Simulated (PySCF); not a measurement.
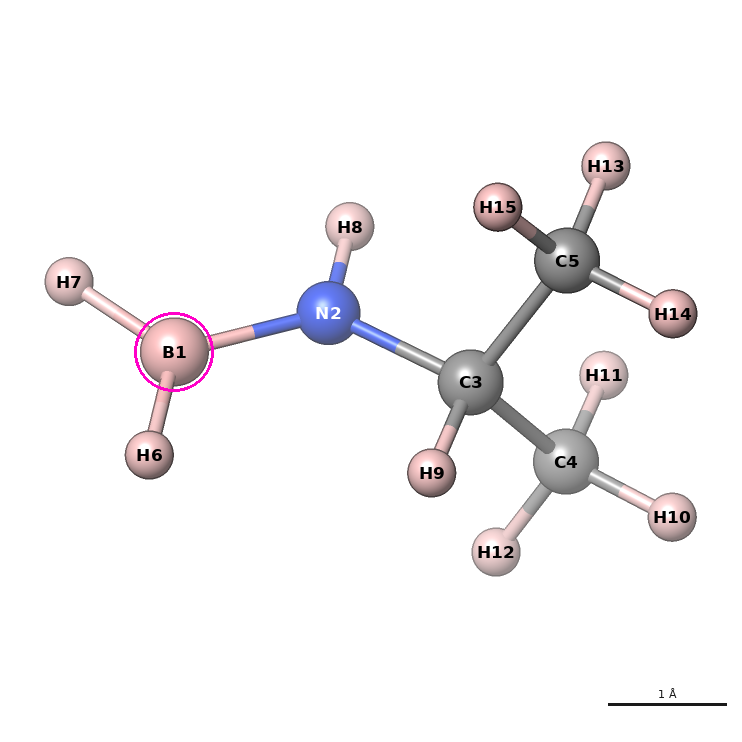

Orthographic view. Depth is shown by fading: the farther an atom, the more it takes the colour of the background. Computed geometry: PBE0-D3(BJ)/def2-SVP optimisation. No frequency run is at hand to confirm it as a minimum.

> Name the neighbours of the circled atom.

The circled atom is B1; it is bonded to N2, H6, H7.

> Of B1 and H6, which is nearer the viewer?

H6; the bond to B1 points away from the viewer, so it looks shorter than its 1.21 Å.

> What is the shortest path along bonds from the circled atom to H9?

B1–N2–C3–H9, 3 bonds; through space the two are 2.60 Å apart.

Run time: the PBE0-D3(BJ)/def2-SVP geometry optimisation behind this (15 atoms in its input) needed 49 s (wall time) on one thread of Arm Neoverse V1, with a peak memory of 0.51 GiB. The host was shared, so the time is rough.
